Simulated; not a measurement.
**3-layer 1T-SnO2 (AA) in a perpendicular field**

Aim: how the 3-layer 1T-SnO2 (AA) screens a field along its normal, and what the field does to its bands. A positive field points along +c.

Method: plane-wave DFT, PBE-D4, built-in PAW, in the first sound run; inputs show where later runs differ.

## (1) Set-up

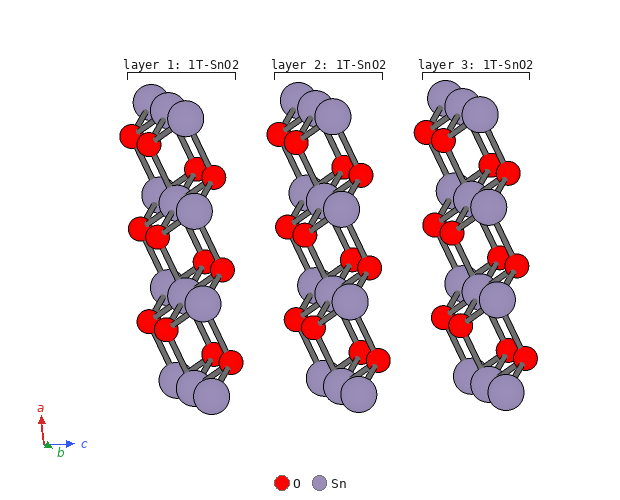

Start, viewed from the side, with the c axis across the page; oxygen red, tin purple. 3×2×1 cells are drawn. Some periodic images of atoms are drawn too.

The cell holds 9 atoms: 6 O and 3 Sn. Cell: a = 3.220 Å, b = 3.220 Å, c = 53.367 Å, α = 90.0°, β = 90.0°, γ = 120.0°. Regions: layer 1: 1T-SnO2, 3 atoms (2 O and 1 Sn); layer 2: 1T-SnO2, 3 atoms (2 O and 1 Sn); layer 3: 1T-SnO2, 3 atoms (2 O and 1 Sn). Vacuum lies along c.

## (2) Relaxing the slab

The starting cell is a guess, so the in-plane lattice and the atoms are relaxed first, with the slab cut off from its images along the normal.

The input, input.yaml:

```yaml
crystal:
  lattice:
    - [3.22, 0.0, 0.0]
    - [-1.61, 2.7886018002, 0.0]
    - [0.0, 0.0, 53.3665631449]
  atoms:
    - { symbol: O, position: [0.6666666667, 0.3333333333, 0.3953786558] }
    - { symbol: Sn, position: [0.0, 0.0, 0.4121387231] }
    - { symbol: O, position: [0.3333333333, 0.6666666667, 0.4288987904] }
    - { symbol: O, position: [0.6666666667, 0.3333333333, 0.4832399327] }
    - { symbol: Sn, position: [0.0, 0.0, 0.5] }
    - { symbol: O, position: [0.3333333333, 0.6666666667, 0.5167600673] }
    - { symbol: O, position: [0.6666666667, 0.3333333333, 0.5711012096] }
    - { symbol: Sn, position: [0.0, 0.0, 0.5878612769] }
    - { symbol: O, position: [0.3333333333, 0.6666666667, 0.6046213442] }
  periodic: [true, true, false]
kpoints:
  mp_grid: { grid: [12, 12, 1] }
hamiltonian:
  xc: pbe
  dispersion: d4
scf:
  occupations: { method: fermi_dirac, width: 0.05 }
  convergence: { dr2_threshold: 1.0e-09 }
relax:
  f_tol: 0.004
  max_steps: 90
  cell: {}
output:
  write_potential: true
  write_density: true
  volumetric_format: npy
```

Command:

```
$ dft run input.yaml --threads 4 --pin off --max-ram 6144MiB --backend cpu --events-out ev --progress --plain --runs-dir out
```

Numbers of over 12 decimals in the logs are rounded to 6 here.

What it wrote:

```text
Warning: relax.cell: scf.convergence.dr2_threshold = 1e-9 eV is looser than the 2.00882366738e-10 eV advised for a relaxation that steers and ends on the stress (1e-10 eV for each atom of the cell: 9, times the square of relax.cell.stress_2d_tol = 0.05 N/m over 21.2 Å (the atoms' height at the walk's start and 5 Å past either face), 2.362e-2 GPa, over a crystal's default 0.05). What an SCF threshold leaves in a stress goes as its square root, and in the free energy as the threshold itself, and one threshold admits the most on a small cell: [figures from the program's tests cut] Set scf.convergence.dr2_threshold to 2.00882366738e-10 eV or tighter. [rest of the remark cut]
Engine: dft, x86_64-unknown-linux-gnu
Pseudopotentials: kind: paw
Pseudopotential: O, paw, valence charge 6, recommended cutoff 420 eV (normal), O.paw
Pseudopotential: Sn, paw, valence charge 14, recommended cutoff 420 eV (normal), Sn.paw
Functional definition: PBE
  parameter kappa = 0.804
  parameter beta = 0.066725
  exchange = pbe_x(kappa = kappa, mu = beta*pi^2/3)
  correlation = pbe_c(beta = beta)
Crystal: 9 atoms, lattice volume = 479.194 Å³
Basis set: ecut = 420 eV, 9539 PW (Γ), exchange–correlation on 48×48×720 points (8 copies of the dense FFT grid, shifted against one another)
Bands: 48, of which v1, the nominal top of the filled ones, is band 39 counted from 1 (38 counted from 0)
Symmetry: 12 space group operations
Space group: P-3m1 (ITA 164), of the structure as read, at distance tolerance 7.8e-5 Å
k-points: 19 of 144
Non-local potential: O, projectors of the file, l = 0: 2, l = 1: 2, l = 2: 1
Non-local potential: Sn, projectors of the file, l = 0: 2, l = 1: 2, l = 2: 2, l = 3: 2
PAW form: soft (Blöchl's): semilocal exchange-correlation on the pseudo side does not see the compensation charge
PAW one-centre angular grid: O, 110 points (default); XC on 64 Gauss nodes
PAW one-centre angular grid: Sn, 590 points (default); XC on 64 Gauss nodes
Initial density: superposition of atomic densities (neutral atoms: chi_scale 0, normalization atom), corrected by the library's trained network
Initial wavefunctions: pseudopotential atomic-orbital guess
Functional: x = pbe(κ = 0.804, μ = 0.219515), c = pbe(β = 0.066725)
SCF iter   1: F=—  HF=-21476.717340 eV  |F-HF|=—  |Δ(HF+E_count)|=         —  Δρ=9.65e-4  dr2=3.17e-3  ethr=1.77e-3  ⟨swp⟩=14.3  Hψ=6208  notcnv=0  defer=16
preconditioner: auto → Resta (q_TF=auto, 2.016 Å⁻¹)  ε∞=1.6  [insulator: Δε(μ)=2.364 eV  Ē_g=18.836 eV  σ=0.050 eV  W_gap=1.00  n_scr=34 (ndim 8)  ℏωp=15.0 eV  f_vac=0.737  D(μ)=0.00/eV (n_scr^D=0)  ε∞_Penn≈1.6  vacuum switching on, ρ_ref=2.6e-2 e/Å³]
SCF iter   2: F=—  HF=-21476.720010 eV  |F-HF|=—  |Δ(HF+E_count)|=   2.67e-3  Δρ=4.70e-4  dr2=6.02e-4  ethr=4.07e-6  ⟨swp⟩=4.3  Hψ=3098  notcnv=0  defer=58
SCF iter   3: F=—  HF=-21476.720685 eV  |F-HF|=—  |Δ(HF+E_count)|=   6.74e-4  Δρ=3.30e-4  dr2=5.37e-4  ethr=7.72e-7  ⟨swp⟩=4.0  Hψ=2296  notcnv=0  defer=58
SCF iter   4: F=—  HF=-21476.720647 eV  |F-HF|=—  |Δ(HF+E_count)|=   3.78e-5  Δρ=9.35e-5  dr2=4.01e-5  ethr=6.88e-7  ⟨swp⟩=3.1  Hψ=1455  notcnv=0  defer=58
SCF iter   5: F=—  HF=-21476.720678 eV  |F-HF|=—  |Δ(HF+E_count)|=   3.10e-5  Δρ=3.78e-5  dr2=4.43e-6  ethr=5.14e-8  ⟨swp⟩=3.6  Hψ=2056  notcnv=0  defer=58
SCF iter   6: F=—  HF=-21476.720575 eV  |F-HF|=—  |Δ(HF+E_count)|=   1.03e-4  Δρ=9.17e-6  dr2=3.11e-7  ethr=5.68e-9  ⟨swp⟩=3.3  Hψ=1953  notcnv=0  defer=58
SCF iter   7: F=—  HF=-21476.720575 eV  |F-HF|=—  |Δ(HF+E_count)|=   5.33e-8  Δρ=3.63e-6  dr2=4.31e-8  ethr=3.99e-10  ⟨swp⟩=3.5  Hψ=2112  notcnv=0  defer=58
SCF iter   8: F=—  HF=-21476.720575 eV  |F-HF|=—  |Δ(HF+E_count)|=   2.28e-7  Δρ=6.43e-7  dr2=1.56e-9  ethr=5.52e-11  ⟨swp⟩=3.2  Hψ=1907  notcnv=0  defer=58
SCF iter   9: F=-21476.720575 eV  HF=-21476.720575 eV  |F-HF|=2.33e-10  |Δ(HF+E_count)|=   5.13e-9  Δρ=1.56e-7  dr2=9.89e-11  ethr=1.28e-12  ⟨swp⟩=13.7  Hψ=8129  notcnv=0
SCF 1 converged in 9 iterations: F = -21476.720575 eV  dr2 = 9.89e-11
  greatest PAW one-centre occupation: 0.996 electrons in one spin orbital (limit 2), on the Sn atom at site 4 (counted from 0), in its partial waves of l = 2
relax step   1: F+E_penalty+E_count = -21476.72057499 eV  Δ(F+E_penalty+E_count) = +0.000e0 eV  max|allowed force component| = 1.701e0 eV/Å  Δτ_max = 0.0000 Å  P = +13.662 N/m  Ω = 479.194 Å³  fix = [c, alpha, beta]  reactions: c +0.000 N/m  (9 SCF iters, accepted)
Crystal: 9 atoms, lattice volume = 468.827 Å³
Basis set: ecut = 420 eV, 9239 PW (Γ), exchange–correlation on 48×48×720 points (8 copies of the dense FFT grid, shifted against one another)
Initial density: handed on by an earlier stage of this run
Initial wavefunctions: those handed on with the density
iter 1 solved again at ethr=8.17e-4 eV; its pass at ethr=3.10e-3 eV (dr2=6.37e-1 eV) is discarded
SCF iter   1: F=—  HF=-21477.528549 eV  |F-HF|=—  |Δ(HF+E_count)|=         —  Δρ=1.29e-2  dr2=6.42e-1  ethr=8.17e-4  ⟨swp⟩=3.2  Hψ=6236  notcnv=0
preconditioner: auto → Resta (q_TF=auto, 2.023 Å⁻¹)  ε∞=1.7  [insulator: Δε(μ)=2.351 eV  Ē_g=18.625 eV  σ=0.050 eV  W_gap=1.00  n_scr=34 (ndim 8)  ℏωp=15.1 eV  f_vac=0.737  D(μ)=0.00/eV (n_scr^D=0)  ε∞_Penn≈1.7  vacuum switching on, ρ_ref=2.5e-2 e/Å³]
SCF iter   2: F=—  HF=-21477.307117 eV  |F-HF|=—  |Δ(HF+E_count)|=   2.21e-1  Δρ=5.01e-3  dr2=6.89e-2  ethr=8.17e-4  ⟨swp⟩=4.2  Hψ=2134  notcnv=0  defer=16
SCF iter   3: F=—  HF=-21477.297675 eV  |F-HF|=—  |Δ(HF+E_count)|=   9.44e-3  Δρ=2.08e-3  dr2=1.44e-2  ethr=8.83e-5  ⟨swp⟩=4.6  Hψ=2354  notcnv=0  defer=21
SCF iter   4: F=—  HF=-21477.295939 eV  |F-HF|=—  |Δ(HF+E_count)|=   1.74e-3  Δρ=1.06e-3  dr2=4.79e-3  ethr=1.85e-5  ⟨swp⟩=3.2  Hψ=2006  notcnv=0  defer=23
SCF iter   5: F=—  HF=-21477.295563 eV  |F-HF|=—  |Δ(HF+E_count)|=   3.76e-4  Δρ=5.40e-4  dr2=9.77e-4  ethr=6.14e-6  ⟨swp⟩=3.6  Hψ=1895  notcnv=0  defer=30
SCF iter   6: F=—  HF=-21477.295489 eV  |F-HF|=—  |Δ(HF+E_count)|=   7.42e-5  Δρ=1.84e-4  dr2=1.21e-4  ethr=1.25e-6  ⟨swp⟩=2.9  Hψ=1829  notcnv=0  defer=30
SCF iter   7: F=—  HF=-21477.295487 eV  |F-HF|=—  |Δ(HF+E_count)|=   1.83e-6  Δρ=3.74e-5  dr2=4.31e-6  ethr=1.55e-7  ⟨swp⟩=3.4  Hψ=1894  notcnv=0  defer=30
SCF iter   8: F=—  HF=-21477.295352 eV  |F-HF|=—  |Δ(HF+E_count)|=   1.35e-4  Δρ=7.57e-6  dr2=2.08e-7  ethr=5.53e-9  ⟨swp⟩=3.4  Hψ=2028  notcnv=0  defer=30
SCF iter   9: F=—  HF=-21477.295352 eV  |F-HF|=—  |Δ(HF+E_count)|=   7.91e-8  Δρ=1.65e-6  dr2=8.58e-9  ethr=2.67e-10  ⟨swp⟩=3.5  Hψ=2157  notcnv=0  defer=30
[...]
SCF iter   5: F=—  HF=-21477.309201 eV  |F-HF|=—  |Δ(HF+E_count)|=   2.42e-6  Δρ=1.47e-4  dr2=7.60e-5  ethr=1.16e-6  ⟨swp⟩=3.4  Hψ=2049  notcnv=0  defer=3
SCF iter   6: F=—  HF=-21477.309206 eV  |F-HF|=—  |Δ(HF+E_count)|=   4.50e-6  Δρ=4.10e-5  dr2=5.66e-6  ethr=9.74e-8  ⟨swp⟩=3.3  Hψ=1795  notcnv=0  defer=3
SCF iter   7: F=—  HF=-21477.309096 eV  |F-HF|=—  |Δ(HF+E_count)|=   1.10e-4  Δρ=1.49e-5  dr2=8.82e-7  ethr=7.26e-9  ⟨swp⟩=3.2  Hψ=2066  notcnv=0  defer=3
SCF iter   8: F=—  HF=-21477.309096 eV  |F-HF|=—  |Δ(HF+E_count)|=   2.82e-8  Δρ=4.98e-6  dr2=5.97e-8  ethr=1.13e-9  ⟨swp⟩=3.3  Hψ=2102  notcnv=0  defer=3
SCF iter   9: F=—  HF=-21477.309096 eV  |F-HF|=—  |Δ(HF+E_count)|=   3.52e-8  Δρ=2.18e-6  dr2=1.75e-8  ethr=7.66e-11  ⟨swp⟩=3.4  Hψ=2072  notcnv=0  defer=3
SCF iter  10: F=—  HF=-21477.309096 eV  |F-HF|=—  |Δ(HF+E_count)|=   3.03e-9  Δρ=4.84e-7  dr2=1.11e-9  ethr=2.25e-11  ⟨swp⟩=3.1  Hψ=1738  notcnv=0  defer=3
SCF iter  11: F=-21477.309096 eV  HF=-21477.309096 eV  |F-HF|=7.28e-12  |Δ(HF+E_count)|=  7.13e-10  Δρ=1.05e-7  dr2=4.65e-11  ethr=1.28e-12  ⟨swp⟩=12.6  Hψ=7439  notcnv=0
SCF 3 converged in 11 iterations: F = -21477.309096 eV  dr2 = 4.65e-11
relax step   3: F+E_penalty+E_count = -21477.30909617 eV  Δ(F+E_penalty+E_count) = -1.374e-2 eV  max|allowed force component| = 2.261e-2 eV/Å  Δτ_max = 0.0756 Å  P = -0.371 N/m  Ω = 478.264 Å³  energy of the carried Pulay correction = +1.151e-3 eV  fix = [c, alpha, beta]  reactions: c -0.000 N/m  (11 SCF iters, accepted)
[...]
relax step   4: F+E_penalty+E_count = -21477.31055370 eV  Δ(F+E_penalty+E_count) = -1.458e-3 eV  max|allowed force component| = 5.358e-3 eV/Å  Δτ_max = 0.0296 Å  P = -0.004 N/m  Ω = 477.493 Å³  energy of the carried Pulay correction = +2.107e-3 eV  fix = [c, alpha, beta]  reactions: c -0.000 N/m  (9 SCF iters, accepted)
[...]
relax step   5: F+E_penalty+E_count = -21477.31057837 eV  Δ(F+E_penalty+E_count) = -2.467e-5 eV  max|allowed force component| = 4.533e-4 eV/Å  Δτ_max = 0.0036 Å  P = +0.001 N/m  Ω = 477.484 Å³  energy of the carried Pulay correction = +2.118e-3 eV  fix = [c, alpha, beta]  reactions: c +0.000 N/m  (8 SCF iters, accepted)
Initial wavefunctions: pseudopotential atomic-orbital guess (no wavefunctions were taken with the density)
iter 1 solved again at ethr=1.38e-7 eV; its pass at ethr=3.10e-3 eV (dr2=1.08e-4 eV) is discarded
SCF iter   1: F=—  HF=-21477.308631 eV  |F-HF|=—  |Δ(HF+E_count)|=         —  Δρ=1.59e-5  dr2=1.83e-7  ethr=1.38e-7  ⟨swp⟩=7.2  Hψ=11012  notcnv=0
preconditioner: auto → Resta (q_TF=auto, 2.017 Å⁻¹)  ε∞=1.6  [insulator: Δε(μ)=2.153 eV  Ē_g=18.628 eV  σ=0.050 eV  W_gap=1.00  n_scr=34 (ndim 8)  ℏωp=15.0 eV  f_vac=0.739  D(μ)=0.00/eV (n_scr^D=0)  ε∞_Penn≈1.6  vacuum switching on, ρ_ref=2.5e-2 e/Å³]
SCF iter   2: F=—  HF=-21477.308528 eV  |F-HF|=—  |Δ(HF+E_count)|=   1.03e-4  Δρ=7.72e-6  dr2=7.56e-8  ethr=2.34e-10  ⟨swp⟩=4.9  Hψ=3071  notcnv=0
SCF iter   3: F=—  HF=-21477.308528 eV  |F-HF|=—  |Δ(HF+E_count)|=   6.03e-8  Δρ=3.72e-6  dr2=1.21e-8  ethr=9.69e-11  ⟨swp⟩=3.0  Hψ=1465  notcnv=0
SCF iter   4: F=—  HF=-21477.308528 eV  |F-HF|=—  |Δ(HF+E_count)|=   2.01e-8  Δρ=9.98e-7  dr2=6.30e-9  ethr=1.55e-11  ⟨swp⟩=3.2  Hψ=1807  notcnv=0
SCF iter   5: F=-21477.308528 eV  HF=-21477.308528 eV  |F-HF|=3.97e-10  |Δ(HF+E_count)|=   1.06e-9  Δρ=3.04e-7  dr2=3.54e-10  ethr=1.28e-12  ⟨swp⟩=20.6  Hψ=9582  notcnv=0
SCF 6 converged in 5 iterations: F = -21477.308528 eV  dr2 = 3.54e-10
relax step   6: F+E_penalty+E_count = -21477.30852797 eV  Δ(F+E_penalty+E_count) = +2.050e-3 eV  max|allowed force component| = 4.582e-4 eV/Å  Δτ_max = 0.0000 Å  P = -0.035 N/m  Ω = 477.484 Å³  fix = [c, alpha, beta]  reactions: c -0.000 N/m  stress off target by 3.47e-2 N/m on what of the cell is left free  SCF on the basis re-selected at this cell (its energy is not comparable with the rows above)  (5 SCF iters)
basis re-selected at this cell: Δ(F+E_penalty+E_count) = +2.050e-3 eV, ΔP = -0.036 N/m vs the last step (what re-selecting the basis moved, of the pressure what is left beyond the Pulay correction that the steps carried, after the strain that the cell walked since its last selection, with what the two solves' SCF thresholds leave and, on support functions, any second-order correction that the steps lacked; it is no m [...]
WARN: The output density's exchange-correlation potential varies sharply where the density is thin. Do not read a vacuum level from v_tot or v_xc, or from such a field of the output density. On a cell that repeats whose density bears no net charge and no dipole along the vacuum's axis use v_es (v_loc + v_h of the components); under efield.dipole_correction with no amplitude use v_es + v_field, which holds any externa [...]
SCF converged after 5 iterations
Free energy (F): -21477.308528 eV
Harris-Foulkes:  -21477.308528 eV  (|F-HF|=3.97e-10)
Internal energy: -21477.308528 eV  (E = F + TS)
E sigma→0 (E₀):  -21477.308528 eV
Fermi energy:    -7.049751 eV
--- Per-component energies (eV) ---
  E_band       = -1515.732777
  E_kinetic    = 1615.577537
  E_local      = -556254.818923  (includes V_loc(G=0)·N_el)
  E_nonlocal   = 199.343112
  E_hartree    = 277547.839284
  E_xc         = -1581.808340
  E_vxc        = -844.584259  (∫ρ·V_xc dr)
  E_paw        = -13387.555371  (= ΣΔE_a)
  E_vpaw       = -1326.939797  (= ΣTr[D̂ρ^β])
  E_aug_tail   = 0.014427  (compensation charges beyond the density's cutoff)
  E_ewald      = 270385.935735
  E_disp       = -1.835988  (pairwise vdW)
  E_smearing   = -0.000000  (= −TS)
  E_closure    = -0.000000  (closes the sum)
  Σ components = -21477.308528   (vs F -21477.308528, Δ=0.00e0)
--- Forces (eV/Å), atoms counted from 1 ---
  atom   1  O      0.00000000     0.00000000    -0.00008277
  atom   2  Sn     0.00000000    -0.00000000    -0.00045825
  atom   3  O      0.00000000    -0.00000000    -0.00039370
  atom   4  O     -0.00000000     0.00000000    -0.00042150
  atom   5  Sn     0.00000000     0.00000000     0.00000000
  atom   6  O      0.00000000    -0.00000000     0.00042150
  atom   7  O     -0.00000000     0.00000000     0.00039370
  atom   8  Sn     0.00000000     0.00000000     0.00045825
  atom   9  O      0.00000000    -0.00000000     0.00008277
  max |Σ_I F_I| component: 1.85e-17 eV/Å
--- 2D stress c σ (N/m, compression-positive) ---
       -0.034740      -0.000000       0.000000
        0.000000      -0.034740      -0.000000
        0.000000      -0.000000      -0.000000
  P = ½ c Tr σ = -0.0347 N/m
--- Band table (eV; the first three rows and the last of 19) ---
  k-point 0: bands = [... 35 lower, -9.0435, -9.0435, -8.9494, -8.4257, -6.0765, -5.5481, -4.9910, -2.5922, ... 5 higher]
  k-point 1: bands = [... 35 lower, -8.9508, -8.9260, -8.6828, -8.3298, -5.6602, -5.2295, -4.7516, -2.3539, ... 5 higher]
  k-point 2: bands = [... 35 lower, -8.8269, -8.8154, -8.5191, -8.2495, -4.7561, -4.4895, -4.1776, -1.8037, ... 5 higher]
  k-point 18: bands = [... 35 lower, -8.5112, -8.5112, -8.3055, -8.3055, -2.0566, -2.0200, -1.9855, 0.9824, ... 5 higher]
  ° read free of the cell's end (the report's vacuum.weakly_bound_levels)
--- Relaxed structure (5 steps of the walk, 5 accepted, 1 SCFs on fresh bases) ---
  F+E_penalty+E_count = -21477.30852797 eV   max|allowed force component| = 4.582e-4 eV/Å   (the final SCF, on the basis selected at the relaxed cell)
  cell:  # Å, volume = 477.4843 Å³
    - [3.214250, 0.0, 0]
    - [-1.607125, 2.783622, 0]
    - [0, 0, 53.3665631449]
  atoms:
    - { symbol: O, position: [0.666667, 0.333333, 0.395718] }
    - { symbol: Sn, position: [0, 0, 0.414721] }
    - { symbol: O, position: [0.333333, 0.666667, 0.433658] }
    - { symbol: O, position: [0.666667, 0.333333, 0.481077] }
    - { symbol: Sn, position: [0, 0, 0.5] }
    - { symbol: O, position: [0.333333, 0.666667, 0.518923] }
    - { symbol: O, position: [0.666667, 0.333333, 0.566342] }
    - { symbol: Sn, position: [0, 0, 0.585279] }
    - { symbol: O, position: [0.333333, 0.666667, 0.604282] }
```

Elapsed: 28 s, on 4 threads of AMD EPYC 9R14 (Zen 4), shared host; peak memory 1.2 GiB.

The steps of the relaxation:

| step | energy less that of the first step (eV) | largest force component (eV/Å) | volume (Å³) |
| --- | --- | --- | --- |
| 1 | 0.0000 | 1.7013 | 479.19 |
| 2 | -0.5748 | 0.0838 | 468.83 |
| 3 | -0.5885 | 0.0226 | 478.26 |
| 4 | -0.5900 | 0.0054 | 477.49 |
| 5 | -0.5900 | 0.0005 | 477.48 |
| 6* | -0.5880 | 0.0005 | 477.48 |

Relaxation steps marked * repeat the geometry before them on a plane-wave basis chosen anew for their cell, so energy and pressure can jump there.

Forces are held to the 12 operations that the run works with; a distortion that breaks them can't arise in this run.

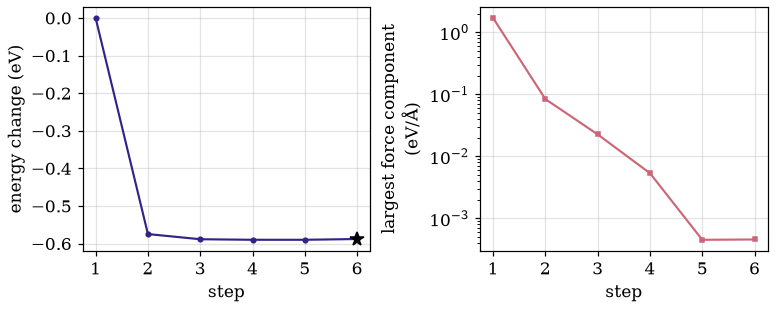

Energy and largest force along the relaxation. Stars mark steps on a basis chosen anew.

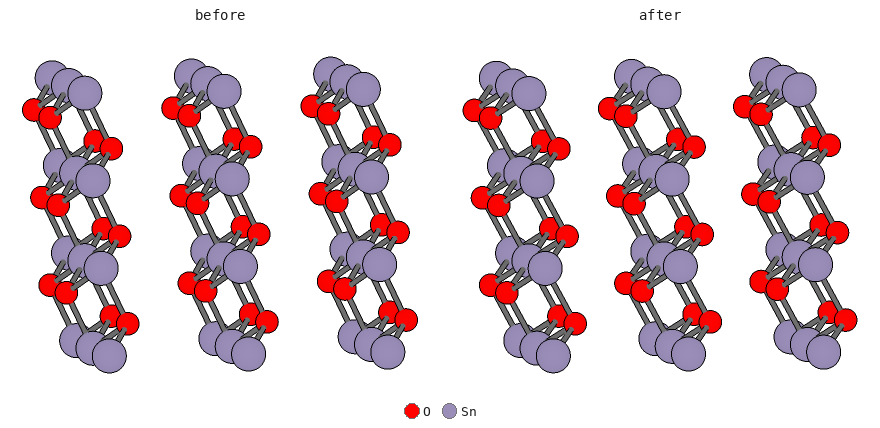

Before and after, at one scale.

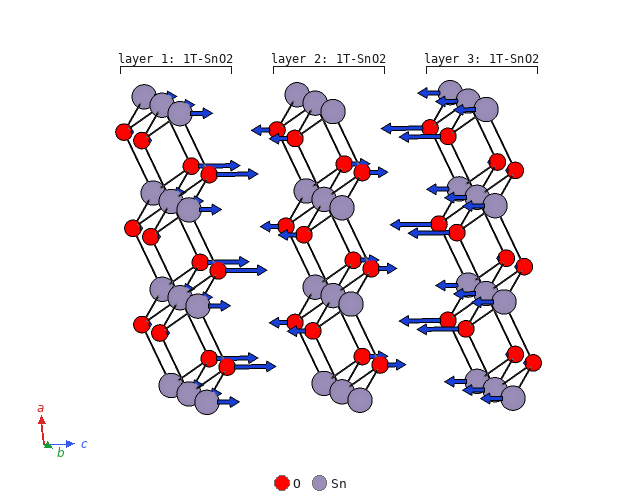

Displacements in the relaxation, exaggerated, measured against the changing cell; the longest in the cell stands for 0.25 Å. 3×2×1 cells are drawn. Some periodic images of atoms are drawn too.

| cell as run | before | after | change |
| --- | --- | --- | --- |
| a (Å) | 3.220 | 3.214 | -0.2 % |
| b (Å) | 3.220 | 3.214 | -0.2 % |

The atoms that moved most (Å, along periodic axes as changes of fractional coordinates times the final cell, across vacuum about the mean position):

| atom | dx | dy | dz | length |
| --- | --- | --- | --- | --- |
| O3 | 0.000 | 0.000 | 0.254 | 0.254 |
| O7 | 0.000 | 0.000 | -0.254 | 0.254 |
| Sn2 | 0.000 | 0.000 | 0.138 | 0.138 |
| Sn8 | 0.000 | 0.000 | -0.138 | 0.138 |
| O6 | 0.000 | 0.000 | 0.115 | 0.115 |
| O4 | 0.000 | 0.000 | -0.115 | 0.115 |
| O1 | 0.000 | 0.000 | 0.018 | 0.018 |
| O9 | 0.000 | 0.000 | -0.018 | 0.018 |

Final coordinates:

```cif
data_structure
_symmetry_space_group_name_H-M 'P 1'
_symmetry_Int_Tables_number 1
_cell_length_a 3.2142
_cell_length_b 3.2142
_cell_length_c 53.3666
_cell_angle_alpha 90.000
_cell_angle_beta 90.000
_cell_angle_gamma 120.000
_cell_volume 477.48
loop_
_atom_site_label
_atom_site_type_symbol
_atom_site_fract_x
_atom_site_fract_y
_atom_site_fract_z
_atom_site_occupancy
O1 O 0.66667 0.33333 0.39572 1
Sn2 Sn 0.00000 0.00000 0.41472 1
O3 O 0.33333 0.66667 0.43366 1
O4 O 0.66667 0.33333 0.48108 1
Sn5 Sn 0.00000 0.00000 0.50000 1
O6 O 0.33333 0.66667 0.51892 1
O7 O 0.66667 0.33333 0.56634 1
Sn8 Sn 0.00000 0.00000 0.58528 1
O9 O 0.33333 0.66667 0.60428 1
```

This step gave:

| Property | Result |
| --- | --- |
| gap on the k-mesh | 2.153 eV |

The lattice constant a goes from 3.220 to 3.214 Å.

[end of part 1 of 4]

[Logs are printed without paths, hosts, clocks, repeated set-up lines and the standing remarks that a program may print on its own settings, such as how far it seeks lower states.]

[Hosts, paths, dates, database ids (printed as entryN), source tags and the programs' standing remarks are cut or masked in the printed files.]

[Maps of the electrostatic potential energy from the program leave out the sawtooth potential of an applied field or a dipole correction, so their vacuum need not be flat; planar profiles and work functions include it.]
